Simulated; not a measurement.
# Quasiparticle gap of SnGe (honeycomb monolayer), part 2 of 2

How far does one-shot GW move the PBEsol gap of SnGe (honeycomb monolayer)?

PBEsol, then G0W0 on it, plane waves, PAW. Known limits of the many-body steps: not at the basis limit; coarse mesh for a sheet; no spin-orbit coupling.

So far. Step 2 (The PBEsol band structure): The gap is direct, at (0.333, 0.333, 0.000). Step 3 (G0W0 on the 6×6×1 mesh): The gap on the mesh goes from 0.20 eV to 0.24 eV, a correction of +0.04 eV. The program marks an edge row as in doubt. Between the two edge states, bare exchange in place of the xc potential would open the gap by 2.48 eV, and correlation takes back 2.44 eV.

## Step 3: G0W0 on the 6×6×1 mesh (continued)

Level of this step: G0W0 on PBEsol, plane waves, PAW; PAW set soft_1.

Limits: finite bands, cutoff and mesh; coarse mesh for a sheet; no spin-orbit coupling. v1 is the top filled band, c1 the lowest empty one. The levels before and after the correction (eV, zero at the valence-band top of each column):

|  | conduction bottom | valence top |
| --- | --- | --- |
| Kohn-Sham | 0.20 | 0.00 |
| G0W0 | 0.24 | 0.00 |

|  | level | occupation | energy (eV) |
| --- | --- | --- | --- |
| Kohn-Sham | (0.333 0.333 0) v2 | 2 | -3.221 |
| Kohn-Sham | (0.333 0.333 0) v1 | 2 | 0.000 |
| Kohn-Sham | (0.333 0.333 0) c1 | 0 | 0.198 |
| Kohn-Sham | (0.333 0.333 0) c2 | 0 | 4.141 |
| G0W0 | (0.333 0.333 0) v2 | 2 | -3.188 |
| G0W0 | (0.333 0.333 0) v1 | 2 | 0.000 |
| G0W0 | (0.333 0.333 0) c1 | 0 | 0.238 |
| G0W0 | (0.333 0.333 0) c2 | 0 | 4.142 |

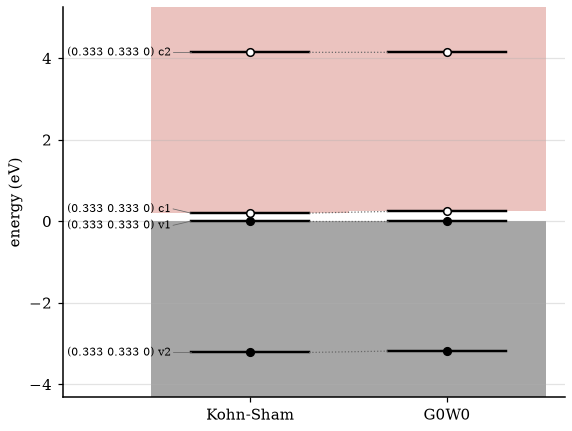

Levels before and after the correction. Shaded: valence and conduction bands. Filled marks are occupied levels, open marks empty ones.

How the two edges are built up, in eV (the quasiparticle level is the starting level plus Σx plus Σc less Vxc):

| run | edge | start | Σx | Σc | Vxc | Z | QP |
| --- | --- | --- | --- | --- | --- | --- | --- |
| G0W0 | valence top | -4.50 | -11.09 | -0.05 | -11.02 | 0.56 | -4.63 |
| G0W0 | conduction bottom | -4.30 | -8.34 | -2.49 | -10.75 | 0.57 | -4.39 |

## Step 4: What spin-orbit coupling does to the gap

Spin-orbit coupling can split or shift the edges; a non-collinear run measures by how much.

This step: DFT, PBEsol with spin-orbit coupling, plane waves, PAW; PAW set soft_1.

Input file input.yaml:

```yaml
crystal:
  lattice:
    - [4.3015682182, 0.0, 0.0]
    - [-2.1507841091, 3.725267353, 0.0]
    - [0.0, 0.0, 24.7]
  atoms:
    - { symbol: Sn, position: [0.3333333333, 0.6666666667, 0.484847451] }
    - { symbol: Ge, position: [0.6666666667, 0.3333333333, 0.515152549] }
  periodic: [true, true, false]
kpoints:
  mp_grid: { grid: [6, 6, 1] }
  band_path:
    path:
      - [0, 0, 0]
      - [0.5, 0, 0]
      - [0.3333333333333, 0.3333333333333, 0]
      - [0, 0, 0]
    npoints: 10
hamiltonian:
  xc: pbesol
  pseudopotentials: { kind: paw_fr, paw: { folder: soft_1 }, xc_functional: pbe }
scf:
  occupations: { method: fermi_dirac, width: 0.02 }
  n_extra_bands: 8
magnetization:
  noncollinear: true
  spin_orbit: true
output:
  eigenvalues: true
  write_density: true
  write_potential: true
  elf: true
  volumetric_format: npy
```

Command:

```console
$ dft run input.yaml --threads 8 --pin off --max-ram 17510MiB --backend cpu --events-out ev --progress --plain --runs-dir out
```

Numbers of over 12 decimals in the logs are rounded to 6 here.

The log of the run:

```text
[...]
non-collinear run that drives no moment, with spin-orbit: no starting moment large enough to seed its density (crystal.atoms[].spin), no starting occupations that ask for one, no magnetisation constraint and no magnetic field, so the semilocal B_xc is pinned to zero
Crystal: 2 atoms, lattice volume = 395.805 Å³
Basis set: ecut = 420 eV, 7673 PW (Γ)
Bands: 36, of which v1, the nominal top of the filled ones, is band 28 counted from 1 (27 counted from 0)
Symmetry: 6 space group operations + 6 with time reversal
[...]
k-points: 7 of 36 (time reversal used)
Projection manifold: j_resolved (fully-relativistic pseudo-atomic orbitals)
[...]
SCF iter   1: F=—  HF=-10204.559940 eV  |F-HF|=—  |Δ(HF+E_count)|=         —  Δρ=1.05e-2  dr2=7.79e-1  dr2_m=0.00e0 (ungated)  ethr=2.72e-3  |M|=0.00e0 ∫|m|=0.00e0 μB  |m|>n=0.0e0 m-floor=0.0e0 τ_xc=0.0e0  β_m=0.30  ⟨swp⟩=1.3  Hψ=2213  notcnv=0
[...]
spin=Noncollinear: Resta preconditioning applied to the charge; magnetization (m_x, m_y, m_z) channels mix plain (no charge-response kernel on spin).
SCF iter   2: F=—  HF=-10204.412440 eV  |F-HF|=—  |Δ(HF+E_count)|=   1.47e-1  Δρ=6.73e-3  dr2=2.44e-1  dr2_m=0.00e0 (ungated)  ethr=2.72e-3  |M|=0.00e0 ∫|m|=0.00e0 μB  |m|>n=0.0e0 m-floor=0.0e0 τ_xc=0.0e0  β_m=0.41  ⟨swp⟩=3.3  Hψ=528  notcnv=0  defer=6
[...]
SCF iter   8: F=-10204.346613 eV  HF=-10204.346613 eV  |F-HF|=7.43e-8  |Δ(HF+E_count)|=   6.51e-7  Δρ=3.23e-6  dr2=4.38e-8  dr2_m=0.00e0 (ungated)  ethr=3.57e-10  |M|=0.00e0 ∫|m|=0.00e0 μB  |m|>n=0.0e0 m-floor=0.0e0 τ_xc=0.0e0  ⟨swp⟩=19.6  Hψ=1429  notcnv=0
SCF 1 converged in 8 iterations: F = -10204.346613 eV  dr2 = 4.38e-8
[...]
SCF converged after 8 iterations
Magnetization: |M| = 0.0000 μB,  M = (+0.0000, +0.0000, +0.0000) μB
Absolute magnetization: 0.0000 μB (∫|m|)
  site 0: m = (+0.0000, +0.0000, +0.0000) μB, |m| = 0.0000 μB  (R = 1.07 Å)
  site 1: m = (+0.0000, +0.0000, +0.0000) μB, |m| = 0.0000 μB  (R = 1.07 Å)
Free energy (F): -10204.346613 eV
[...]
Internal energy: -10204.346392 eV  (E = F + TS)
E sigma→0 (E₀):  -10204.346503 eV
Entropy (-TS):   -0.000221 eV (-0.111 meV/atom)
Fermi energy:    -4.396215 eV
[...]
--- Band table (eV; the first three rows and the last of 7) ---
  k-point 0: bands = [... 24 lower, -4.8859, -4.8859, -4.5580, -4.5580, -4.0221, -4.0221, -2.1522, -2.1522, ... 4 higher]
  k-point 1: bands = [... 24 lower, -6.2787, -6.1695, -5.2142, -5.1951, -2.6559, -2.6489, -2.1372, -2.0679, ... 4 higher]
  k-point 2: bands = [... 24 lower, -6.1043, -5.9968, -5.8972, -5.8470, -3.2002, -3.1257, -2.4648, -2.4410, ... 4 higher]
  k-point 6: bands = [... 24 lower, -7.7915, -7.6727, -4.5504, -4.4764, -4.3108, -4.2895, -0.3684, -0.3468, ... 4 higher]
  ° read free of the cell's end (the report's vacuum.weakly_bound_levels)
```

Wall time 12 s (8 threads of Arm Neoverse V2, shared host); peak memory 1.7 GiB; 88 s of CPU time.

Numbers from this step:

```
filled bands                    : 28
gap                             : 0.1656 eV
valence top at                  : K
conduction bottom at            : K
least direct gap                : 0.1656 eV
cell height                     : 24.7 Å
thickness between outer atoms   : 0.7485 Å
ionisation potential (top face) : 4.620 eV
electron affinity (top face)    : 4.455 eV
```

The gap stands −0.03 eV against PBEsol.

With spin-orbit coupling the PBEsol gap goes from 0.198 eV to 0.166 eV, a change of −0.033 eV, read at the same corners and edge points and on the mesh. Added to the G0W0 gap, 0.238 eV, it gives 0.205 eV.

## Step 5: Results

```
PBEsol gap                 : 0.20 eV, direct
G0W0 gap on the mesh       : 0.24 eV, from k = (0.333, 0.333, 0.000) to k = (0.333, 0.333, 0.000)
with the spin-orbit change : 0.20 eV
GW settings                : 6×6×1 mesh, 767 empty bands, screening to 90 eV, PAW set soft_1 files
known limits               : not at the basis limit; coarse mesh for a sheet
```

What this shows: The correction moves the gap on the mesh from 0.20 eV to 0.24 eV (+0.04 eV): the valence edge shifts by −0.12 eV and the conduction edge by −0.08 eV on the run's own scale; in a sheet such absolute shifts are far from their band limit. Z is 0.56 and 0.57 at the edges, low enough that weight is lost to satellites. The GW step took 6.4 min, about 163 times the 2.4 s of the PBEsol step. Bands and cutoff are finite, so the gap is not at the basis limit. The miss can reach some tenths of an eV and take either sign; the mesh is an error of its own. The mesh in the plane is coarse for a sheet; gap and any exciton binding can still move on denser ones. The program marks a band-edge row as in doubt, so the gap is less sure than its digits.

[Paths, hosts, dates, memory and timing lines, banners, echoed tables and standing remarks are left out of the program output.]

[Logs are printed without paths, hosts, clocks, repeated set-up lines and the standing remarks that a program may print on its own settings, such as how far it seeks lower states.]

[Runs of the session that timed out or met a known fault of the program may be left out.]

[Cells called generated may have been cut or substituted from an entry of the Crystallography Open Database or the Materials Project.]

[Hosts, paths, dates, database ids (printed as entryN), source tags and the programs' standing remarks are cut or masked in the printed files.]
